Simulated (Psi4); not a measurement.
**Run report: CH3BClFS, energy and gradient calculation**

The run: energy and gradient calculation of CH3BClFS. Method and program: B3LYP/def2-SVPD, RKS (Psi4 1.11).

The geometry comes from this level: PBE0-D4/def2-TZVP.

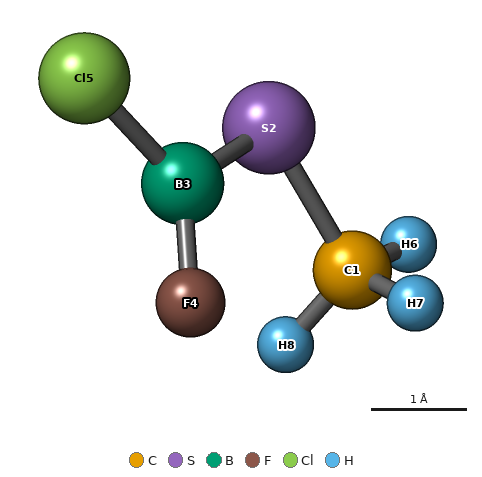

**Figure 1.** The structure (ball-and-stick view, seen at a tilt; atoms are numbered from 1 in the order of the input). Bond lengths as drawn: B–Cl 1.75 Å, B–F 1.32 Å, B–S 1.78 Å, C–H 1.09 Å and C–S 1.81 Å.

The input (ch3bclfs.py)
```python
import psi4

psi4.set_memory('1600 MB')
psi4.set_num_threads(1)
psi4.set_output_file('run.log', False)

m = psi4.geometry("""
0 1
C      0.113400     0.911000     0.897400
S     -1.115300     0.193300    -0.223500
B     -0.151700    -1.054600    -1.055700
F      1.126700    -1.251200    -0.780800
Cl    -0.911800    -2.055800    -2.276100
H     -0.396600     1.693700     1.457300
H      0.489500     0.159600     1.588700
H      0.937800     1.347000     0.336900
symmetry c1
""")

psi4.set_options(dict(basis='def2-SVPD', scf_type='df', guess='sad'))

E = psi4.gradient('b3lyp', molecule=m)
print('gradient / Eh bohr^-1')
print(E.np.round(6))
for k, v in sorted(psi4.core.scalar_variables().items()):
    print(f'{k:45s} {v:18.10f}')
```

Machine: 1 thread of Intel Xeon (Sapphire Rapids), 16 GiB of memory available, shared host.

Launch command:
```bash
python ch3bclfs.py
```

Log
```
[ 0.00870686 -0.00020891  0.00293144]
 [ 0.0026003  -0.0014871  -0.00045228]
 [-0.00813498  0.00111656 -0.00188104]
 [ 0.0033647   0.00551532  0.00642128]
 [ 0.00164511 -0.00353333 -0.0027533 ]
 [-0.00234125  0.00335026 -0.00380232]
 [-0.00452762 -0.00240705  0.0022625 ]]

    h
    h
    h

    -----------------------------------------------------------------------

    Memory:     1.5 GiB
    Threads:    1
                ecpint, einsums, f̶o̶r̶t̶e̶, gauxc, gcp, g̶d̶m̶a̶, geometric, g̶p̶u̶_̶d̶f̶c̶c̶,
                i̶n̶t̶e̶g̶r̶a̶t̶o̶r̶x̶x̶, i̶p̶i̶, libefp, m̶d̶i̶, m̶p̶2̶d̶, m̶r̶c̶c̶, ooo,
                o̶p̶e̶n̶f̶e̶r̶m̶i̶o̶n̶p̶s̶i̶4̶, pcmsolver, p̶s̶i̶4̶f̶o̶c̶k̶c̶i̶, p̶s̶i̶x̶a̶s̶,
                p̶y̶e̶i̶n̶s̶u̶m̶s̶, r̶e̶s̶p̶, s̶i̶m̶i̶n̶t̶, s̶n̶s̶m̶p̶2̶,
                v̶2̶r̶d̶m̶_̶c̶a̶s̶s̶c̶f̶

gradient() will perform analytic gradient computation.

   => Loading Basis Set <=

    Name: DEF2-SVPD
    Role: ORBITAL
    Keyword: BASIS

         ---------------------------------------------------------
                                   SCF
                              RKS Reference
                        1 Threads,   1525 MiB Core
         ---------------------------------------------------------

  ==> Geometry <==

    Molecular point group: c1
    Full point group: C1

    Geometry (in Angstrom), charge = 0, multiplicity = 1:

       Center              X                  Y                   Z               Mass
    ------------   -----------------  -----------------  -----------------  -----------------
         C            0.518930425379     1.687377626219     1.781697628093    12.000000000000
         S           -0.709769574621     0.969677626219     0.660797628093    31.972071174400
         B            0.253830425379    -0.278222373781    -0.171402371907    11.009305360000
         F            1.532230425379    -0.474822373781     0.103497628093    18.998403162730
         CL          -0.506269574621    -1.279422373781    -1.391802371907    34.968852682000
         H            0.008930425379     2.470077626219     2.341597628093     1.007825032230
         H            0.895030425379     0.935977626219     2.472997628093     1.007825032230
         H            1.343330425379     2.123377626219     1.221197628093     1.007825032230

  Running in c1 symmetry.

  Rotational constants: A =      0.20835  B =      0.06275  C =      0.04867 [cm^-1]
  Rotational constants: A =   6246.27224  B =   1881.34544  C =   1459.23063 [MHz]
  Nuclear repulsion =  261.510031796269686

  Charge       = 0
  Multiplicity = 1
  Electrons    = 56
  Nalpha       = 28
  Nbeta        = 28

  ==> Algorithm <==

  SCF Algorithm Type is DF.
  DIIS enabled.
  MOM disabled.
  Fractional occupation disabled.
  Guess Type is SAD.
  Energy threshold   = 1.00e-08
  Density threshold  = 1.00e-08
  Integral threshold = 1.00e-12

  ==> Primary Basis <==

  Basis Set: DEF2-SVPD
    Blend: DEF2-SVPD
    Number of shells: 59
    Number of basis functions: 141
    Number of Cartesian functions: 151
    Spherical Harmonics?: true
    Max angular momentum: 2

  ==> DFT Potential <==

   => LibXC <=

    Version 7.1.2

   => Composite Functional: B3LYP <=

    B3LYP Hyb-GGA Exchange-Correlation Functional

    Deriv               =              1
    GGA                 =           TRUE
    Meta                =          FALSE

    Exchange Hybrid     =           TRUE
    MP2 Hybrid          =          FALSE

   => Exchange Functionals <=

    0.0800   Slater exchange
    0.7200         Becke 88

   => Exact (HF) Exchange <=

    0.2000               HF

   => Correlation Functionals <=

    0.1900   Vosko, Wilk & Nusair (VWN5_RPA)
    0.8100   Lee, Yang & Parr

   => LibXC Density Thresholds  <==

    XC_HYB_GGA_XC_B3LYP:  1.00E-15

   => Molecular Quadrature <=

    Radial Scheme          =       TREUTLER
    Pruning Scheme         =           NONE
    Nuclear Scheme         =       TREUTLER

    Blocking Scheme        =         OCTREE
    BS radius alpha        =              1
    Pruning alpha          =              1
    Radial Points          =             75
    Spherical Points       =            302
    Total Points           =         173283
    Total Blocks           =           1368
    Max Points             =            256
    Max Functions          =            137
    Weights Tolerance      =       1.00E-15

   => Loading Basis Set <=

    Name: (DEF2-SVPD AUX)
    Role: JKFIT
    Keyword: DF_BASIS_SCF

  ==> Integral Setup <==

  DFHelper Memory: AOs need 0.084 GiB; user supplied 0.535 GiB.
  SCF_SUBTYPE=INCORE selected. In-core MEM_DF algorithm will be used.
  Using in-core AOs.

  ==> MemDFJK: Density-Fitted J/K Matrices <==

    J tasked:                   Yes
    K tasked:                   Yes
    wK tasked:                   No
    Memory [MiB]:               547
    Algorithm:                 Core
    Schwarz Cutoff:           1E-12
    Mask sparsity (%):       2.0623
    Fitting Condition:        1E-10

   => Auxiliary Basis Set <=

  Basis Set: (DEF2-SVPD AUX)
    Blend: DEF2-UNIVERSAL-JKFIT
    Number of shells: 169
    Number of basis functions: 537
    Number of Cartesian functions: 641
    Spherical Harmonics?: true
    Max angular momentum: 4

  Cached 100.0% of DFT collocation blocks in 0.582 [GiB].

  Minimum eigenvalue in the overlap matrix is 4.0672212240E-04.
  Reciprocal condition number of the overlap matrix is 4.5025441844E-05.
    Using symmetric orthogonalization.

  ==> Pre-Iterations <==

  SCF Guess: Superposition of Atomic Densities via on-the-fly atomic UHF (no occupation information).

   -------------------------
    Irrep   Nso     Nmo
   -------------------------
     A        141     141
   -------------------------
    Total     141     141
   -------------------------

  ==> Iterations <==

                           Total Energy        Delta E     RMS |[F,P]|

   @DF-RKS iter SAD: -1022.47453938929743   -1.02247e+03   0.00000e+00
   @DF-RKS iter   1: -1022.58490468248999   -1.10365e-01   4.62832e-03 DIIS/ADIIS
   @DF-RKS iter   2: -1022.47903324151639    1.05871e-01   5.75173e-03 DIIS/ADIIS
   @DF-RKS iter   3: -1022.78058363326136   -3.01550e-01   9.29478e-04 DIIS/ADIIS
   @DF-RKS iter   4: -1022.78770084569908   -7.11721e-03   2.16771e-04 DIIS/ADIIS
   @DF-RKS iter   5: -1022.78801429882333   -3.13453e-04   8.95539e-05 DIIS
   @DF-RKS iter   6: -1022.78809289309959   -7.85943e-05   1.27191e-05 DIIS
   @DF-RKS iter   7: -1022.78809459065906   -1.69756e-06   3.22793e-06 DIIS
   @DF-RKS iter   8: -1022.78809468511713   -9.44581e-08   1.53547e-06 DIIS
   @DF-RKS iter   9: -1022.78809471166733   -2.65502e-08   2.03556e-07 DIIS
   @DF-RKS iter  10: -1022.78809471211798   -4.50655e-10   7.18654e-08 DIIS
   @DF-RKS iter  11: -1022.78809471217824   -6.02540e-11   1.65487e-08 DIIS
   @DF-RKS iter  12: -1022.78809471218085   -2.61480e-12   2.55962e-09 DIIS
  Energy and wave function converged.

  ==> Post-Iterations <==

   Electrons on quadrature grid:
      Ntotal   =   55.9999946772 ; deviation = -5.323e-06

    Orbital Energies [Eh]
    ---------------------

    Doubly Occupied:

       1A   -101.527855     2A    -88.872318     3A    -24.726775
       4A    -10.231962     5A     -9.478970     6A     -7.963983
       7A     -7.245506     8A     -7.240125     9A     -7.238836
      10A     -6.880999    11A     -5.932664    12A     -5.928213
      13A     -5.925436    14A     -1.225958    15A     -0.855602
      16A     -0.804934    17A     -0.668360    18A     -0.574346
      19A     -0.506086    20A     -0.492867    21A     -0.483122
      22A     -0.449936    23A     -0.437493    24A     -0.395216
      25A     -0.358814    26A     -0.341295    27A     -0.334386
      28A     -0.278281

    Virtual:

      29A     -0.030223    30A     -0.009698    31A      0.005786
      32A      0.035942    33A      0.046939    34A      0.054602
      35A      0.064672    36A      0.067872    37A      0.071513
      38A      0.085734    39A      0.093478    40A      0.106291
      41A      0.108813    42A      0.125608    43A      0.144965
      44A      0.148227    45A      0.153777    46A      0.162431
      47A      0.175228    48A      0.182795    49A      0.191081
      50A      0.192241    51A      0.213126    52A      0.223334
      53A      0.225571    54A      0.258352    55A      0.268488
      56A      0.275831    57A      0.304040    58A      0.307236
      59A      0.316242    60A      0.322379    61A      0.322650
      62A      0.347651    63A      0.350811    64A      0.352252
      65A      0.356791    66A      0.362080    67A      0.362399
      68A      0.369637    69A      0.382937    70A      0.393375
      71A      0.401969    72A      0.421645    73A      0.428803
      74A      0.430781    75A      0.460929    76A      0.469883
      77A      0.476869    78A      0.502967    79A      0.510414
      80A      0.523552    81A      0.556424    82A      0.578626
      83A      0.609778    84A      0.660023    85A      0.721385
      86A      0.739444    87A      0.784329    88A      0.797344
      89A      0.806737    90A      0.835476    91A      0.848308
      92A      0.868174    93A      0.896845    94A      0.897392
      95A      0.915314    96A      0.942141    97A      0.945511
      98A      0.956042    99A      0.977969   100A      0.983848
     101A      1.010235   102A      1.018333   103A      1.056270
     104A      1.066403   105A      1.070354   106A      1.104614
     107A      1.149903   108A      1.164996   109A      1.215982
     110A      1.296976   111A      1.298856   112A      1.348032
     113A      1.367765   114A      1.382101   115A      1.439640
     116A      1.528476   117A      1.559176   118A      1.587160
     119A      1.630860   120A      1.643084   121A      1.649464
     122A      1.682295   123A      1.818449   124A      1.840182
     125A      1.847048   126A      1.943895   127A      2.014462
     128A      2.045074   129A      2.085702   130A      2.147527
     131A      2.282688   132A      2.484478   133A      2.499326
     134A      2.786683   135A      3.011389   136A      3.054160
     137A      3.321906   138A      3.380630   139A      3.382455
     140A      3.465716   141A      3.816959

    Final Occupation by Irrep:
              A
    DOCC [    28 ]
    NA   [    28 ]
    NB   [    28 ]

  @DF-RKS Final Energy: -1022.78809471218085

   => Energetics <=

    Nuclear Repulsion Energy =            261.5100317962696863
    One-Electron Energy =               -1930.6656753771467265
    Two-Electron Energy =                 706.8717472372160273
    DFT Exchange-Correlation Energy =     -60.5041983685198730
    Empirical Dispersion Energy =           0.0000000000000000
    VV10 Nonlocal Energy =                  0.0000000000000000
    Total Energy =                      -1022.7880947121808504

Computation Completed

Properties will be evaluated at   0.000000,   0.000000,   0.000000 [a0]

Properties computed using the SCF density matrix

 Multipole Moments:

 ------------------------------------------------------------------------------------
     Multipole            Electronic (a.u.)      Nuclear  (a.u.)        Total (a.u.)
 ------------------------------------------------------------------------------------

 L = 1.  Multiply by 2.5417464519 to convert [e a0] to [Debye]
 Dipole X            :         -0.6461274            0.8639900            0.2178626
 Dipole Y            :         -6.5196741            7.0937429            0.5740687
 Dipole Z            :         -6.3946533            7.0157352            0.6210818
 Magnitude           :                                                    0.8733623

 ------------------------------------------------------------------------------------

	total time  =         10 seconds =       0.17 minutes

         ------------------------------------------------------------
                                   SCF GRAD
         ------------------------------------------------------------

  ==> Geometry <==

    Molecular point group: c1
    Full point group: C1

    Geometry (in Angstrom), charge = 0, multiplicity = 1:

       Center              X                  Y                   Z               Mass
    ------------   -----------------  -----------------  -----------------  -----------------
         C            0.518930425379     1.687377626219     1.781697628093    12.000000000000
         S           -0.709769574621     0.969677626219     0.660797628093    31.972071174400
         B            0.253830425379    -0.278222373781    -0.171402371907    11.009305360000
         F            1.532230425379    -0.474822373781     0.103497628093    18.998403162730
         CL          -0.506269574621    -1.279422373781    -1.391802371907    34.968852682000
         H            0.008930425379     2.470077626219     2.341597628093     1.007825032230
         H            0.895030425379     0.935977626219     2.472997628093     1.007825032230
         H            1.343330425379     2.123377626219     1.221197628093     1.007825032230

  Nuclear repulsion =  261.510031796269686

  ==> Basis Set <==

  Basis Set: DEF2-SVPD
    Blend: DEF2-SVPD
    Number of shells: 59
    Number of basis functions: 141
    Number of Cartesian functions: 151
    Spherical Harmonics?: true
    Max angular momentum: 2

  ==> DFJKGrad: Density-Fitted SCF Gradients <==

    Gradient:                    1
    J tasked:                  Yes
    K tasked:                  Yes
    wK tasked:                  No
    Integrals threads:           1
    Memory [MiB]:             1144
    Schwarz Cutoff:          1E-12
    Fitting Condition:       1E-10

   => Auxiliary Basis Set <=

  Basis Set: (DEF2-SVPD AUX)
    Blend: DEF2-UNIVERSAL-JKFIT
    Number of shells: 169
    Number of basis functions: 537
    Number of Cartesian functions: 641
    Spherical Harmonics?: true
    Max angular momentum: 4

  ==> DFT Potential <==

   => LibXC <=

    Version 7.1.2

   => Composite Functional: B3LYP <=

    B3LYP Hyb-GGA Exchange-Correlation Functional

    Deriv               =              1
    GGA                 =           TRUE
    Meta                =          FALSE

    Exchange Hybrid     =           TRUE
    MP2 Hybrid          =          FALSE

   => Exchange Functionals <=

    0.0800   Slater exchange
    0.7200         Becke 88

   => Exact (HF) Exchange <=

    0.2000               HF

   => Correlation Functionals <=

    0.1900   Vosko, Wilk & Nusair (VWN5_RPA)
    0.8100   Lee, Yang & Parr

   => LibXC Density Thresholds  <==

    XC_HYB_GGA_XC_B3LYP:  1.00E-15

   => Molecular Quadrature <=

    Radial Scheme          =       TREUTLER
    Pruning Scheme         =           NONE
    Nuclear Scheme         =       TREUTLER

    Blocking Scheme        =         OCTREE
    BS radius alpha        =              1
    Pruning alpha          =              1
    Radial Points          =             75
    Spherical Points       =            302
    Total Points           =         173283
    Total Blocks           =           1368
    Max Points             =            256
    Max Functions          =            137
    Weights Tolerance      =       1.00E-15

  -Total Gradient:
     Atom            X                  Y                   Z
    ------   -----------------  -----------------  -----------------
       1       -0.001345488691    -0.002355479213    -0.002747275875
       2        0.008706860174    -0.000208913571     0.002931442809
       3        0.002600299483    -0.001487099275    -0.000452281142
       4       -0.008134980965     0.001116563843    -0.001881041884
       5        0.003364703912     0.005515324627     0.006421284603
       6        0.001645113089    -0.003533327893    -0.002753299159
       7       -0.002341252835     0.003350261383    -0.003802319220
       8       -0.004527621551    -0.002407049291     0.002262504743

	total time  =          3 seconds =       0.05 minutes
```

Standard output
```
gradient / Eh bohr^-1
[[-0.001345 -0.002355 -0.002747]
 [ 0.008707 -0.000209  0.002931]
 [ 0.0026   -0.001487 -0.000452]
 [-0.008135  0.001117 -0.001881]
 [ 0.003365  0.005515  0.006421]
 [ 0.001645 -0.003533 -0.002753]
 [-0.002341  0.00335  -0.003802]
 [-0.004528 -0.002407  0.002263]]
CURRENT ENERGY                                  -1022.7880947122
CURRENT REFERENCE ENERGY                        -1022.7880947122
DD SOLVATION ENERGY                                 0.0000000000
DFT FUNCTIONAL TOTAL ENERGY                     -1022.7880947122
DFT TOTAL ENERGY                                -1022.7880947122
DFT VV10 ENERGY                                     0.0000000000
DFT XC ENERGY                                     -60.5041983685
GRID ELECTRONS ALPHA                               27.9999973386
GRID ELECTRONS BETA                                27.9999973386
GRID ELECTRONS TOTAL                               55.9999946772
NUCLEAR REPULSION ENERGY                          261.5100317963
ONE-ELECTRON ENERGY                             -1930.6656753771
PCM POLARIZATION ENERGY                             0.0000000000
PE ENERGY                                           0.0000000000
SCF ITERATION ENERGY                            -1022.7880947122
SCF ITERATIONS                                     12.0000000000
SCF TOTAL ENERGY                                -1022.7880947122
TWO-ELECTRON ENERGY                               706.8717472372
XC GRID RADIAL POINTS                              75.0000000000
XC GRID SPHERICAL POINTS                          302.0000000000
XC GRID TOTAL POINTS                           173283.0000000000
```

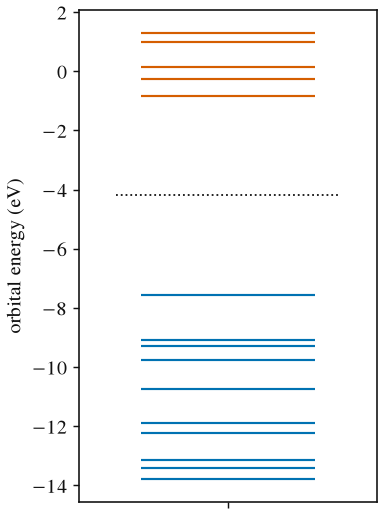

**Figure 2.** Orbital energies near the frontier; the dotted line parts filled from empty levels, and levels within 0.02 eV of each other stand side by side. Highest filled −7.57 eV, lowest empty −0.82 eV, 6.75 eV apart.

Results in brief

| quantity | value |
| --- | --- |
| outcome | converged |
| total energy | −1022.788095 hartree |
| basis functions | 141 |
| largest force | 0.473 eV/Å |
| HOMO | −7.57 eV |
| LUMO | −0.82 eV |
| dipole moment | 2.22 D |
| wall time | 14 s |
| peak memory | 0.89 GiB |
